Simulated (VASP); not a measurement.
# Geometry relaxation of CoO (part 1 of 2)

- system: CoO (Amm2, 2 atoms in the cell)
- method: Kohn-Sham DFT of a periodic cell, PBE, VASP PAW PBE potentials, recommended, spin-polarised (VASP 6.6.1)

The structure was built on a prototype by a generator; it need not be a known phase.

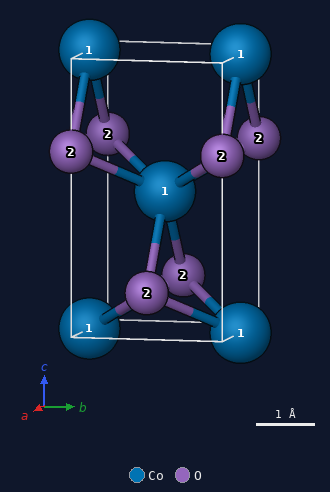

**Figure 1.** The input geometry (ball-and-stick view of the cell 2 times as large as that of the calculation, set on its symmetry axes, seen slightly off an axis; atoms are numbered from 1 in the order of the input). Near neighbours in the crystal (not all of them lie inside the picture): Co has 6 O at 2.09 to 2.13 Å; O has 6 Co at 2.09 to 2.13 Å.

### Results in brief

| quantity | value |
| --- | --- |
| outcome | converged |
| space group (tolerance 0.01 Å) | Amm2 (38) |
| electrons treated | 15 |
| free energy | −12.9147 eV |
| Fermi energy | 8.772 eV |
| gap on the k-point mesh | none (metallic) |
| net moment of the cell | 3.00 μB |
| pressure | 7.30 GPa |
| final volume | 18.10 Å³ |
| largest force (length of the vector) at the end | 0.001 eV/Å |
| final cell | a = 2.715 Å, b = 2.801 Å, c = 2.722 Å, α = 90.00°, β = 90.00°, γ = 119.00° |
| hardware | 1 thread of Intel Xeon (Emerald Rapids), 450 GiB of memory available, shared host |

### Remarks

Settings chosen away from the usual ones: KSPACING set to 0.3; EDIFF set to 0.0001. The settings depart from the standard set-up of this series, which can bear on the numbers.

### INCAR
```
ALGO = Fast ; EDIFF = 1E-4
EDIFFG = -0.01 ; ENCUT = 520
GGA = PE ; IBRION = 2
ISIF = 2 ; ISMEAR = -1
ISPIN = 2 ; KSPACING = 0.3
LASPH = True ; LCHARG = False
LMAXMIX = 4 ; LORBIT = 11
LREAL = False ; LWAVE = False
MAGMOM = 2 0 ; NELM = 100
NSW = 60 ; PREC = Accurate
SIGMA = 0.05
```

### POSCAR
```
CoO
1.0
    2.7153120000      0.0000000000      0.0000000000
   -1.3576608000      2.4495100000      0.0000000000
    0.0000000000      0.0000000000      2.7217200000
Co O
1 1
Direct
    0.0000000000      0.0000000000      0.5000000000
    0.6666700000      0.3333300000      0.0000000000
```

Command:
```bash
cat potpaw_PBE.64/Co/POTCAR potpaw_PBE.64/O/POTCAR > POTCAR
mpirun -np 1 vasp_std > vasp.out
```

### OSZICAR
```
N       E                     dE             d eps       ncg     rms          rms(c)
DAV:   1     0.817788673199E+02    0.81779E+02   -0.76262E+03  9992   0.152E+03
DAV:   2    -0.952352132405E+01   -0.91302E+02   -0.81134E+02 10076   0.282E+02
DAV:   3    -0.154864697320E+02   -0.59629E+01   -0.57303E+01 11408   0.832E+01
DAV:   4    -0.155587410014E+02   -0.72271E-01   -0.72191E-01 11264   0.940E+00
DAV:   5    -0.155601898545E+02   -0.14489E-02   -0.14488E-02 11748   0.138E+00    0.175E+01
RMM:   6    -0.144122044787E+02    0.11480E+01   -0.15038E+01  9842   0.514E+01    0.240E+01
RMM:   7    -0.131346174782E+02    0.12776E+01   -0.41176E+00  9840   0.280E+01    0.914E+00
RMM:   8    -0.129365276772E+02    0.19809E+00   -0.21553E-01  9840   0.564E+00    0.425E+00
RMM:   9    -0.129473356693E+02   -0.10808E-01   -0.19431E-01  9895   0.417E+00    0.239E+00
RMM:  10    -0.129140990062E+02    0.33237E-01   -0.69705E-02  9840   0.395E+00    0.642E-01
RMM:  11    -0.129146255173E+02   -0.52651E-03   -0.79822E-03  9843   0.960E-01    0.239E-01
RMM:  12    -0.129143616673E+02    0.26385E-03   -0.82808E-04  9844   0.416E-01    0.145E-01
RMM:  13    -0.129143703766E+02   -0.87093E-05   -0.31820E-04  8021   0.253E-01
   1 F= -.12914370E+02 E0= -.12902590E+02  d E =-.129144E+02  mag=     2.9909
       N       E                     dE             d eps       ncg     rms          rms(c)
DAV:   1    -0.129143267165E+02    0.34951E-04   -0.74639E-02 11276   0.251E+00    0.150E-01
RMM:   2    -0.129145577260E+02   -0.23101E-03   -0.13382E-03  9832   0.497E-01    0.107E-01
RMM:   3    -0.129145907370E+02   -0.33011E-04   -0.24651E-04  6619   0.237E-01
   2 F= -.12914591E+02 E0= -.12902783E+02  d E =-.220360E-03  mag=     2.9992
       N       E                     dE             d eps       ncg     rms          rms(c)
DAV:   1    -0.129145662432E+02   -0.85172E-05   -0.27564E-02 10712   0.152E+00    0.930E-02
RMM:   2    -0.129146648234E+02   -0.98580E-04   -0.45972E-04  8481   0.282E-01
   3 F= -.12914665E+02 E0= -.12902846E+02  d E =-.294447E-03  mag=     2.9993
       N       E                     dE             d eps       ncg     rms          rms(c)
DAV:   1    -0.129142778528E+02    0.28839E-03   -0.10928E-01 10012   0.303E+00    0.175E-01
RMM:   2    -0.129146657216E+02   -0.38787E-03   -0.18129E-03  9837   0.554E-01    0.998E-02
RMM:   3    -0.129147367083E+02   -0.70987E-04   -0.23265E-04  6550   0.209E-01
   4 F= -.12914737E+02 E0= -.12902895E+02  d E =-.366332E-03  mag=     2.9993
       N       E                     dE             d eps       ncg     rms          rms(c)
DAV:   1    -0.129146032116E+02    0.62510E-04   -0.32976E-02  9936   0.167E+00    0.863E-02
RMM:   2    -0.129147075195E+02   -0.10431E-03   -0.48317E-04  8640   0.274E-01    0.444E-02
RMM:   3    -0.129147289886E+02   -0.21469E-04   -0.55844E-05  5195   0.103E-01
   5 F= -.12914729E+02 E0= -.12902893E+02  d E =-.358612E-03  mag=     2.9993
       N       E                     dE             d eps       ncg     rms          rms(c)
DAV:   1    -0.129147094223E+02   -0.19028E-05   -0.81502E-03  9968   0.830E-01    0.423E-02
RMM:   2    -0.129147355211E+02   -0.26099E-04   -0.12520E-04  5395   0.139E-01
   6 F= -.12914736E+02 E0= -.12902899E+02  d E =-.365144E-03  mag=     2.9993
```

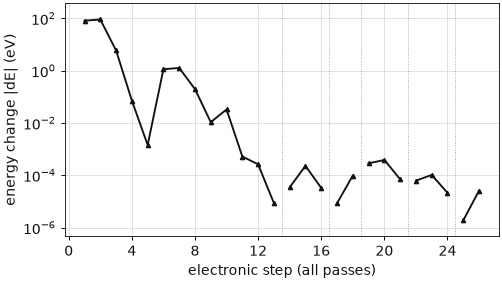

**Figure 2.** Convergence of the self-consistent field: energy change |dE| against the electronic step. Each stretch between dotted lines is the SCF of one geometry step of a relaxation. The 6 ionic steps take 2 to 13 electronic steps each. The density is held fixed in the first few steps, and dE rises again when its update begins.

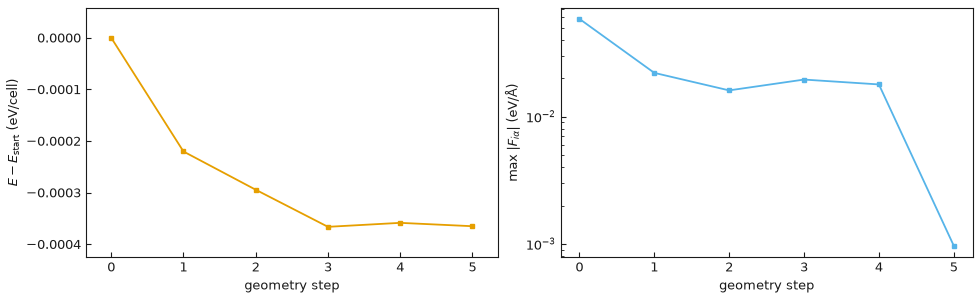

**Figure 3.** Progress of the relaxation, step by step (steps are counted from 0). The energy falls by 0.4 meV per cell of the calculation in 5 geometry steps. The largest force component goes from 0.059 to 0.00097 eV/Å. The largest moves, 0.007 Å, are those of Co1 and O2. By element the largest moves are O 0.007 Å, Co 0.007 Å. The lattice vectors keep their values. Distances before and after: Co1–O2 2.126 → 2.115 Å. The space group stays Amm2 (No. 38). (Atoms are counted from 1 in the order of the input.)

### Parts of OUTCAR
```
EDIFF = 1E-4
   EDIFFG = -0.01
   ENCUT = 520
   GGA = PE
   IBRION = 2
   ISIF = 2
   ISMEAR = -1
   ISPIN = 2
   LASPH = True
   LORBIT = 11
   LREAL = False
   NELM = 100
   NSW = 60
   PREC = Accurate

 ion  position               nearest neighbor table
   1  0.000  0.000  0.500-   2 2.09   2 2.09   2 2.09   2 2.09   2 2.13   2 2.13
   2  0.667  0.333  0.000-   1 2.09   1 2.09   1 2.09   1 2.09   1 2.13   1 2.13

  LATTYP: Found a base centered orthorhombic cell.
 ALAT       =     2.7153120000
 B/A-ratio  =     1.8042199202
 C/A-ratio  =     1.0023599498

  Lattice vectors:

 A1 = (   1.3576608000,  -2.4495100000,   0.0000000000)
 A2 = (   1.3576512000,   2.4495100000,   0.0000000000)
 A3 = (   0.0000000000,   0.0000000000,   2.7217200000)

Analysis of symmetry for initial positions (statically):
=====================================================================
 Subroutine PRICEL returns:
 Original cell was already a primitive cell.

 Routine SETGRP: Setting up the symmetry group for a
 base centered orthorhombic supercell.

 Subroutine GETGRP returns: Found  2 space group operations
 (whereof  2 operations were pure point group operations)
 out of a pool of  8 trial point group operations.

The static configuration has the point symmetry C_1h.

Analysis of symmetry for dynamics (positions and initial velocities):
=====================================================================
 Subroutine PRICEL returns:
 Original cell was already a primitive cell.

 Routine SETGRP: Setting up the symmetry group for a
 base centered orthorhombic supercell.

 Subroutine GETGRP returns: Found  2 space group operations
 (whereof  2 operations were pure point group operations)
 out of a pool of  8 trial point group operations.

The dynamic configuration has the point symmetry C_1h.

Analysis of structural, dynamic, and magnetic symmetry:
=====================================================================
 Subroutine PRICEL returns:
 Original cell was already a primitive cell.

 Routine SETGRP: Setting up the symmetry group for a
 base centered orthorhombic supercell.

 Subroutine GETGRP returns: Found  2 space group operations
 (whereof  2 operations were pure point group operations)
 out of a pool of  8 trial point group operations.

The overall configuration has the point symmetry C_1h.

 Subroutine INISYM returns: Found  2 space group operations
 (whereof  2 operations are pure point group operations),
 and found     1 'primitive' translations

----------------------------------------------------------------------------------------

                                     Primitive cell

  volume of cell :      18.1027

  direct lattice vectors                    reciprocal lattice vectors
     2.715312000  0.000000000  0.000000000     0.368281803  0.204123179  0.000000000
    -1.357660800  2.449510000  0.000000000     0.000000000  0.408244914  0.000000000
     0.000000000  0.000000000  2.721720000     0.000000000  0.000000000  0.367414723

  length of vectors
     2.715312000  2.800596738  2.721720000     0.421067404  0.408244914  0.367414723

  position of ions in fractional coordinates (direct lattice)
     0.000000000  0.000000000  0.500000000
     0.666670000  0.333330000  0.000000000

  ion indices of the primitive-cell ions
   primitive index   ion index
                 1           1
                 2           2

----------------------------------------------------------------------------------------

Automatic generation of k-mesh.
 Grid dimensions derived from KSPACING:
 generate k-points for:    9    9    8

 Generating k-lattice:

  Cartesian coordinates                     Fractional coordinates (reciprocal lattice)
     0.040920200  0.022680353  0.000000000     0.111111111  0.000000000  0.000000000
     0.000000000  0.045360546  0.000000000     0.000000000  0.111111111  0.000000000
     0.000000000  0.000000000  0.045926840     0.000000000  0.000000000  0.125000000

  Length of vectors
     0.046785267  0.045360546  0.045926840

  Shift w.r.t. Gamma in fractional coordinates (k-lattice)
     0.000000000  0.000000000  0.000000000

 Subroutine IBZKPT returns following result:
 ===========================================

 Found    205 irreducible k-points:

 Following reciprocal coordinates:
            Coordinates               Weight
  0.000000  0.000000  0.000000      1.000000
  0.111111  0.000000  0.000000      2.000000
  0.111111 -0.111111  0.000000      2.000000
  0.222222  0.000000  0.000000      2.000000
  0.222222 -0.222222  0.000000      2.000000
  0.333333  0.000000  0.000000      2.000000
  0.333333 -0.333333  0.000000      2.000000
  0.444444  0.000000  0.000000      2.000000
  0.444444 -0.444444  0.000000      2.000000
  0.000000  0.111111  0.000000      2.000000
  0.111111  0.111111  0.000000      2.000000
  0.111111 -0.222222  0.000000      2.000000
  0.222222  0.111111  0.000000      2.000000
  0.222222 -0.333333  0.000000      2.000000
  0.333333  0.111111  0.000000      2.000000
  0.333333 -0.444444  0.000000      2.000000
  0.444444  0.111111  0.000000      2.000000
  0.444444  0.444444  0.000000      2.000000
 -0.444444  0.111111  0.000000      2.000000
 -0.444444  0.333333  0.000000      2.000000
 -0.333333  0.111111  0.000000      2.000000
 -0.333333  0.222222  0.000000      2.000000
 -0.222222  0.111111  0.000000      2.000000
  0.000000  0.222222  0.000000      2.000000
 [... further k-points ...]
   k-points           NKPTS =    205   k-points in BZ     NKDIM =    205   number of bands    NBANDS=     12
   number of dos      NEDOS =    301   number of ions     NIONS =      2
   total plane-waves  NPLWV =   9600
   dimension x,y,z NGX =    20 NGY =   24 NGZ =   20
   dimension x,y,z NGXF=    40 NGYF=   48 NGZF=   40
   ions per type =               1   1
   NGX,Y,Z   is equivalent  to a cutoff of  12.25, 14.25, 12.22 a.u.
   NGXF,Y,Z  is equivalent  to a cutoff of  24.49, 28.49, 24.43 a.u.
 SYSTEM =  unknown system
   PREC   = accura    normal or accurate (medium, high low for compatibility)
   ISTART =      0    job   : 0-new  1-cont  2-samecut
   ICHARG =      2    charge: 1-file 2-atom 10-const
   ISPIN  =      2    spin polarized calculation?
   LNONCOLLINEAR =      F non collinear calculations
   LSORBIT =      F    spin-orbit coupling
   LASPH  =      T    aspherical Exc in radial PAW
   ENCUT  =  520.0 eV  38.22 Ry    6.18 a.u.   5.05  5.21  5.06*2*pi/ulx,y,z
   NELM   =    100;   NELMIN=  2; NELMDL= -5     # of ELM steps
   EDIFF  = 0.1E-03   stopping-criterion for ELM
   LREAL  =      F    real-space projection
   EDIFFG = -.1E-01   stopping-criterion for IOM
   NSW    =     60    number of steps for IOM
   IBRION =      2    ionic relax: 0-MD 1-quasi-New 2-CG
   NFREE  =      1    steps in history (QN), initial steepest desc. (CG)
   ISIF   =      2    stress and relaxation
   ISYM   =      2    0-nonsym 1-usesym 2-fastsym
   POTIM  = 0.5000    time-step for ionic-motion
   TEBEG  =    0.0;   TEEND  =   0.0 temperature during run
   PSTRESS=    0.0 pullay stress
   NELECT =      15.0000    total number of electrons
   NUPDOWN=      -1.0000    fix difference up-down
   EMIN   =  10.00;   EMAX   =-10.00  energy-range for DOS
   EFERMI =   0.00;   METHOD = LEGACY
   ISMEAR =    -1;   SIGMA  =   0.05  broadening in eV -4-tet -1-fermi 0-gaus
   EFERMI_NEDOS =   21; number of points for ismear=-14 and -15
   IALGO  =     68    algorithm
   IMIX   =      4    mixing-type and parameters
     AMIX     =   0.40;   BMIX     =  1.00
     AMIX_MAG =   1.60;   BMIX_MAG =  1.00
  volume/ion in A,a.u.               =       9.05        61.08
  Fermi-wavevector in a.u.,A,eV,Ry     =   1.537651  2.905739 32.169216  2.364371
  Thomas-Fermi vector in A             =   2.644130
   LORBIT       =     11    0 simple, 1 ext, 2 COOP (PROOUT), +10 PAW based schemes
   GGA     = PE    functional components
   LHFCALC =     F    Hartree Fock is set to
   AEXX    =    0.0000 exact exchange contribution
   IVDW    =     0    specifies the selected vdW correction
   LEPSILON=     F    determine dielectric tensor
   LRPA    =     F    only Hartree local field effects (RPA)
 conjugate gradient relaxation of ions
 spin polarized calculation
 RMM-DIIS sequential band-by-band and
  energy-cutoff  :      520.00
  volume of cell :       18.10
 maximum number of plane-waves:       496
   NGX = 11   NGY = 11   NGZ = 11

--------------------------------------- Ionic step        1  -------------------------------------------

 number of electron      14.9999999 magnetization       2.9973490

 Free energy of the ion-electron system (eV)
  ---------------------------------------------------
  ext. energy  EPLUGINS =         0.00000000
  ---------------------------------------------------
  free energy    TOTEN  =       -12.91437038 eV

  energy without entropy =      -12.89080934  energy(sigma->0) =      -12.90258986

------------------------ aborting loop because EDIFF is reached ----------------------------------------

  FORCE on cell =-STRESS in cart. coord.  units (eV):
  Direction    XX          YY          ZZ          XY          YZ          ZX
  --------------------------------------------------------------------------------------
  -------------------------------------------------------------------------------------
  Total        1.1444473      0.4093859      0.5307117      0.0000241      0.0000000      0.0000000
  in kB      101.2893939     36.2327261     46.9706837      0.0021316      0.0000000      0.0000000
  external PRESSURE =      61.4976012 kB  Pullay stress =       0.0000000 kB

 VOLUME and BASIS-vectors are now :
 -----------------------------------------------------------------------------
  energy-cutoff  :      520.00
  volume of cell :       18.10
      direct lattice vectors                 reciprocal lattice vectors
     2.715312000  0.000000000  0.000000000     0.368281803  0.204123179  0.000000000
    -1.357660800  2.449510000  0.000000000     0.000000000  0.408244914  0.000000000
     0.000000000  0.000000000  2.721720000     0.000000000  0.000000000  0.367414723

 POSITION                                       TOTAL-FORCE (eV/Angst)
 -----------------------------------------------------------------------------------
      0.00000      0.00000      1.36086        -0.000040     -0.058549      0.000000
      1.35767      0.81650      0.00000         0.000040      0.058549      0.000000
 -----------------------------------------------------------------------------------
    total drift:                                0.000211     -0.004606     -0.000000

  FREE ENERGIE OF THE ION-ELECTRON SYSTEM (eV)
  ---------------------------------------------------
  free  energy   TOTEN  =       -12.9143703766 eV

  energy  without entropy=      -12.8908093354  energy(sigma->0) =      -12.90258986

--------------------------------------- Ionic step        2  -------------------------------------------

 number of electron      14.9999999 magnetization       2.9998231

------------------------ aborting loop because EDIFF is reached ----------------------------------------
```
